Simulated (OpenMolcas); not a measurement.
# UHF/def2-SVPD (Cholesky decomposition) run of BN (boron nitride)

What is the vertical electron affinity of BN (boron nitride) at UHF/def2-SVPD (Cholesky decomposition)? 

The results are computed with OpenMolcas 26.06.

**1. The structure to begin with**

BN has 2 atoms, charge 0, and is taken as a triplet. SMILES: `B#N`. Geometry: relaxed at PBE0-D4/def2-TZVP.

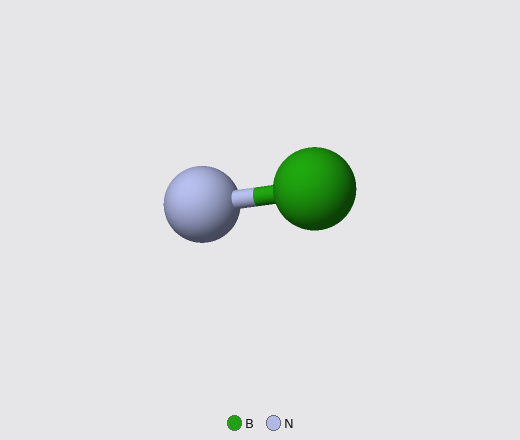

The structure, seen from a chosen angle (boron green, nitrogen light blue).

**2. The energy at UHF/def2-SVPD (Cholesky decomposition)**

Contents of job.input:

```
>>> EXPORT MOLCAS_PRINT=2
&GATEWAY
BasLib=$CurrDir
Coord
2
angstrom
B        0.000000       0.000000      -0.023520
N        0.000000       0.000000       1.291950
Basis=def2-SVPD
Group=NoSym
&SEWARD
High
&SCF
UHF
Spin=3
PrOrbitals=1 1
```

The basis set def2-SVPD is read from a file made from the Basis Set Exchange's data (not shown).

Run with:

```
export MOLCAS_MEM=1860
pymolcas job.input > job.log
```

The log of the run:

```text
--- Start Module: gateway ---

                                              &GATEWAY

                       available to each process: 1.9 GB of memory, 1 thread

 Basis Set     1 Label: B.DEF2-SVPD
 Basis set is read from library:.
 basistype.tbl is not found

 Basis Set     2 Label: N.DEF2-SVPD
 Basis set is read from library:.
 basistype.tbl is not found

++    Symmetry information:
      ---------------------

                    Character Table for C1

                             E
                    a        1  x, y, xy, Rz, z, xz, Ry, yz, Rx, I
--

++    Basis set information:
      ----------------------

      Basis set label: B.DEF2-SVPD.........

      Electronic valence basis set:
      ------------------
      Associated Effective Charge   5.000000 au
      Associated Actual Charge      5.000000 au
      Nuclear Model: Point charge

      Shell  nPrim  nBasis  Cartesian Spherical Contaminant
         s       8       4        X
         p       4       2        X
         d       2       2                 X

      Basis set label: N.DEF2-SVPD.........

      Electronic valence basis set:
      ------------------
      Associated Effective Charge   7.000000 au
      Associated Actual Charge      7.000000 au
      Nuclear Model: Point charge

      Shell  nPrim  nBasis  Cartesian Spherical Contaminant
         s       8       4        X
         p       4       2        X
         d       2       2                 X
--

++    Molecular structure info:
      -------------------------

                    ************************************************
                    **** Cartesian Coordinates / bohr, angstrom ****
                    ************************************************

     Center  Label                x              y              z                     x              y              z
        1      B1               0.000000       0.000000      -0.044446              0.000000       0.000000      -0.023520
        2      N2               0.000000       0.000000       2.441432              0.000000       0.000000       1.291950
--

            Nuclear Potential Energy             14.07953231 au

--- Stop Module: gateway /rc=_RC_ALL_IS_WELL_ ---

--- Start Module: seward ---

                                              &SEWARD

                       available to each process: 1.9 GB of memory, 1 thread

               SEWARD will generate:
                  Multipole Moment integrals up to order  2
                  Kinetic Energy integrals
                  Nuclear Attraction integrals (point charge)
                  One-Electron Hamiltonian integrals
                  Velocity integrals
                  Orbital angular momentum around (  0.0000   0.0000   1.3473 )
                  Velocity quadrupole around (  0.0000   0.0000   1.3473 )
                  Cholesky decomposed two-electron repulsion integrals
                   - CD Threshold:   1.00E-08

                   Integrals are discarded if absolute value <: 1.00E-40
                   Integral cutoff threshold is set to       <: 1.00E-40

            Nuclear Potential Energy             14.07953231 au

      Basis set specifications :
      Symmetry species         a
      Basis functions           40

--- Stop Module: seward /rc=_RC_ALL_IS_WELL_ ---

--- Start Module: scf ---

                                                &SCF

                       available to each process: 1.9 GB of memory, 1 thread

++    Input section:
      --------------

      Header of the integral files:

      Cartesian coordinates in angstrom:
      -----------------------------------------------------
      No.  Label        X            Y            Z
      -----------------------------------------------------
       1   B1         0.00000000   0.00000000  -0.02352000
       2   N2         0.00000000   0.00000000   1.29195000
      -----------------------------------------------------
      Nuclear repulsion energy =   14.07953231
--

++    Orbital specifications:
      -----------------------

      Symmetry species               1
                                     a
      Frozen orbitals                0
      Start temperature = 0.500
      End temperature   = 0.010
      Temperature Factor= 0.460
      Deleted orbitals               0
      Total number of orbitals      40
      Number of basis functions     40
--

      Molecular charge                           0.000

++    Optimization specifications:
      ----------------------------

      SCF Algorithm: LK-Cholesky USCF
      LK screening threshold:                     4.50E-02
      Local-Exchange (LK) algorithm.
       - the density matrix is decomposed
      The actual AO density is used
      Number of density matrices in core                 5
      Maximum number of NDDO SCF iterations            400
      Maximum number of HF SCF iterations              400
      Threshold for SCF energy change             1.00E-09
      Threshold for density matrix                1.00E-04
      Threshold for Fock matrix                   1.50E-04
      Threshold for linear dependence             1.00E-09
      Threshold at which DIIS is turned on        1.50E-01
      Maximum depth in the DIIS procedure                5
      Maximum depth in the BFGS Hessian update          30
      Threshold at which QNR/C2DIIS is turned on  7.50E-02
      Threshold for Norm(delta) (QNR/C2DIIS)      1.00E-03
      All orbitals punched on: UHFORB
--

      Input vectors read from INPORB
      Orbital file label: *Guess orbitals

++ Convergence information
                               UHF SCF        iterations: Energy and convergence statistics

Iter     Tot. SCF        One-elec.       Two-elec.     Energy      Max Dij or  Max Fij      DNorm      TNorm      AccCon     Time
         Energy          Energy          Energy        Change      Delta Norm                                                in Sec.
   1   -76.778452080  -132.214653596    41.356669205   0.00E+00    1.53E-01*   3.19E-01*    4.90E+00   3.98E+01   None         0.
   2   -77.099739541  -128.805554283    37.626282431  -3.21E-01*   9.24E-02*   1.17E-01*    2.20E+01   3.81E+01   EDIIS        0.
   3   -78.386452700  -135.300938703    42.834953692  -1.29E+00*   1.90E-01*   1.48E-01*    4.40E+00   4.06E+01   EDIIS        0.
   4   -78.716668703  -132.923806778    40.127605764  -3.30E-01*   2.13E-01*   1.08E-01*    4.45E+00   3.94E+01   EDIIS        0.
   5   -78.788038338  -134.887007242    42.019436593  -7.14E-02*   1.72E-01*   8.46E-02*    4.40E+00   4.03E+01   EDIIS        0.
   6   -78.799661451  -133.461812448    40.582618686  -1.16E-02*   8.13E-02*   6.26E-02*    4.48E+00   3.97E+01   EDIIS        0.
   7   -78.818990662  -134.239966874    41.341443900  -1.93E-02*   2.70E-02*   1.56E-02*    4.40E+00   4.00E+01   EDIIS        0.
   8   -78.819871570  -134.032058827    41.132654947  -8.81E-04*   3.67E-02*   1.29E-02*    4.41E+00   3.99E+01   EDIIS        0.
   9   -78.820281975  -134.211272528    41.311458242  -4.10E-04*   1.41E-02*   9.82E-03*    4.39E+00   4.00E+01   EDIIS        0.
  10   -78.908175653  -134.089080187    41.101372224  -8.79E-02*   9.17E-02*   3.38E-02*    4.43E+00   3.99E+01   EDIIS        0.
  11   -78.920938216  -134.358935673    41.358465145  -1.28E-02*   3.51E-02*   1.23E-02*    4.43E+00   4.01E+01   EDIIS        0.
  12   -78.922684865  -134.262512399    41.260295222  -1.75E-03*   4.53E-02*   1.20E-02*    4.43E+00   4.00E+01   EDIIS        0.

       Fermi aufbau procedure completed!
      nOcc(alpha)=    7
      nOcc(beta) =    5

  13   -78.923635819  -134.340047569    41.336879439  -9.51E-04*   3.67E-02*   3.14E-03*    4.43E+00   4.01E+01   c2DIIS       0.
  14   -78.923949578  -134.322383159    41.318901270  -3.14E-04*   4.43E-02*   7.30E-03*    4.43E+00   4.00E+01   QNRc2DIIS    0.
  15   -78.924566770  -134.309768001    41.305668920  -6.17E-04*   4.49E-01*   7.22E-03*    4.43E+00   4.00E+01   QNRc2DIIS    0.
  16   -78.927419030  -134.323531008    41.316579667  -2.85E-03*   3.91E-02*   6.54E-03*    4.42E+00   4.00E+01   QNRc2DIIS    0.
  17   -78.927778324  -134.308970280    41.301659645  -3.59E-04*   9.15E-02*   2.47E-03*    4.42E+00   4.00E+01   QNRc2DIIS    0.
  18   -78.928019072  -134.311232665    41.303681282  -2.41E-04*   9.96E-03*   1.81E-03*    4.40E+00   4.00E+01   QNRc2DIIS    0.
  19   -78.928043299  -134.313208462    41.305632851  -2.42E-05*   1.61E-02*   8.45E-04*    4.40E+00   4.00E+01   QNRc2DIIS    0.
  20   -78.928054971  -134.311439632    41.303852351  -1.17E-05*   3.31E-03*   4.62E-04*    4.40E+00   4.00E+01   QNRc2DIIS    0.
  21   -78.928056143  -134.312279650    41.304691196  -1.17E-06*   4.79E-03*   3.74E-04*    4.40E+00   4.00E+01   QNRc2DIIS    0.
  22   -78.928057486  -134.312182014    41.304592217  -1.34E-06*   4.63E-04    9.44E-05     4.40E+00   4.00E+01   QNRc2DIIS    0.
  23   -78.928057530  -134.312186735    41.304596894  -4.46E-08*   5.14E-04    6.07E-05     4.40E+00   4.00E+01   QNRc2DIIS    0.
  24   -78.928057555  -134.312252812    41.304662947  -2.41E-08*   4.04E-05    5.26E-06     4.40E+00   4.00E+01   QNRc2DIIS    0.
  25   -78.928057555  -134.312234091    41.304644225  -3.30E-10    1.03E-05    1.32E-06     4.40E+00   4.00E+01   QNRc2DIIS    0.

       Convergence after  25 Iterations
--

 *****************************************************************************************************************************
 *                                             SCF/KS-DFT Program, Final results                                             *
 *                                                       Final Results                                                       *
 *****************************************************************************************************************************

::    Total SCF energy                                -78.9280575549
      One-electron energy                            -134.3122340907
      Two-electron energy                              41.3046442249
      Nuclear repulsion energy                         14.0795323109
      Kinetic energy (interpolated)                    78.6548709021
      Virial theorem                                    1.0034732325
      Total spin, S(S+1)                                2.0487144318
      Total spin, S                                     1.0161511903
      Max non-diagonal density matrix element           0.0000038626
      Max non-diagonal Fock matrix element              0.0000007033

      All orbitals with orbital energies smaller than  E(LUMO)+0.5 are printed

++    Molecular orbitals:
      -------------------

      Title: UHF orbitals (alpha)

      Molecular orbitals for symmetry species 1: a

          Orbital            1         2         3         4         5         6         7         8         9        10
          Energy          -15.6017   -7.7093   -1.1244   -0.5857   -0.5132   -0.4950   -0.4350    0.0764    0.0813    0.1011
          Occ. No.          1.0000    1.0000    1.0000    1.0000    1.0000    1.0000    1.0000    0.0000    0.0000    0.0000

          Orbital           11        12        13        14        15        16        17        18        19        20
          Energy            0.1631    0.2149    0.2151    0.2714    0.2943    0.2993    0.3642    0.3719    0.4103    0.4841
          Occ. No.          0.0000    0.0000    0.0000    0.0000    0.0000    0.0000    0.0000    0.0000    0.0000    0.0000

--

      All orbitals with orbital energies smaller than  E(LUMO)+0.5 are printed

++    Molecular orbitals:
      -------------------

      Title: UHF orbitals (beta)

      Molecular orbitals for symmetry species 1: a

          Orbital            1         2         3         4         5         6         7         8         9        10
          Energy          -15.5865   -7.6744   -1.0194   -0.5159   -0.4424   -0.0103    0.0086    0.1260    0.1500    0.1803
          Occ. No.          1.0000    1.0000    1.0000    1.0000    1.0000    0.0000    0.0000    0.0000    0.0000    0.0000

          Orbital           11        12        13        14        15        16        17        18        19
          Energy            0.1834    0.2263    0.2265    0.2899    0.3052    0.3324    0.4082    0.4289    0.4336
          Occ. No.          0.0000    0.0000    0.0000    0.0000    0.0000    0.0000    0.0000    0.0000    0.0000

--

++    Molecular charges:
      ------------------

      Mulliken charges per centre and basis function type
      ---------------------------------------------------

                            B1                      N2
                     alpha        beta       alpha        beta
      1s           1.7661      1.3135      1.9720      1.9078
      2px          0.2449      0.0000      0.7230      0.0000
      2pz          0.5955      0.1509      0.6571      0.6175
      2py          0.4098      0.2098      0.5605      0.7531
      3d2+         0.0000      0.0000      0.0005      0.0007
      3d1+         0.0212      0.0000      0.0109      0.0000
      3d0          0.0077      0.0092      0.0010      0.0004
      3d1-         0.0185      0.0325      0.0112      0.0045
      3d2-         0.0000      0.0000      0.0000      0.0000
      Total        3.0637      1.7160      3.9363      3.2840
      Total              4.7797                  7.2203

      Charge            0.2203                 -0.2203

      Total electronic charge=   12.000000

      Total            charge=   -0.000000
--

++    Molecular orbitals:
      -------------------

      Title: Natural orbitals

      Molecular orbitals for symmetry species 1: a

          Orbital            1         2         3         4         5         6         7         8         9        10
          Energy          -15.5828   -7.6928   -0.6909   -0.9293   -0.4315   -0.2309   -0.2348    0.1856    1.2800    0.6225
          Occ. No.          2.0000    2.0000    1.9997    1.9985    1.9774    1.0000    1.0000    0.0226    0.0015    0.0003

          Orbital           11        12        13        14        15        16        17        18        19        20
          Energy            1.6239    1.5901    0.1369    0.2118    0.2145    0.2208    0.3367    0.2795    0.2868    0.3531
          Occ. No.          0.0000    0.0000    0.0000    0.0000    0.0000    0.0000    0.0000    0.0000    0.0000    0.0000

          Orbital           21        22        23        24        25        26        27        28        29        30
          Energy            0.5814    0.3918    0.5185    0.8827    0.9280    0.6002    0.9395    0.7164    1.3755    1.0562
          Occ. No.          0.0000    0.0000    0.0000    0.0000    0.0000    0.0000    0.0000    0.0000    0.0000    0.0000

          Orbital           31        32        33        34        35        36        37        38        39        40
          Energy            1.2736    1.3030    1.5742    1.3383    3.0745    1.4987    1.4953    2.8991    2.7070    2.8917
          Occ. No.          0.0000    0.0000    0.0000    0.0000    0.0000    0.0000    0.0000    0.0000    0.0000    0.0000

--

++    Molecular properties:
      ---------------------

      Charge (e):
                      =   -0.0000
      Dipole Moment (debye):
      Origin of the operator (angstrom)=    0.0000    0.0000    0.7129
                   X= -1.8036E-13               Y=  3.3867E-14               Z= -2.8079E+00           Total=  2.8079E+00
      Quadrupole Moment (debye*angstrom):
      Origin of the operator (angstrom)=    0.0000    0.0000    0.7129
                  XX= -1.0076E+01              XY= -4.8546E-06              XZ= -2.2521E-13              YY= -1.2185E+01
                  YZ=  8.4375E-14              ZZ= -1.2037E+01
      In traceless form (debye*angstrom)
                  XX=  2.0348E+00              XY= -7.2819E-06              XZ= -3.3781E-13              YY= -1.1279E+00
                  YZ=  1.2656E-13              ZZ= -9.0695E-01
--

--- Stop Module: scf /rc=_RC_ALL_IS_WELL_ ---
--- Module scf spent 1 second ---

.##################.
.# Happy landing! #.
.##################.

    Timing: Wall=2.28 User=1.93 System=0.35
```

Wall time 2.5 s (1 thread of Arm Neoverse V1, shared host); peak memory 0.16 GiB.

[end of part 1 of 2]
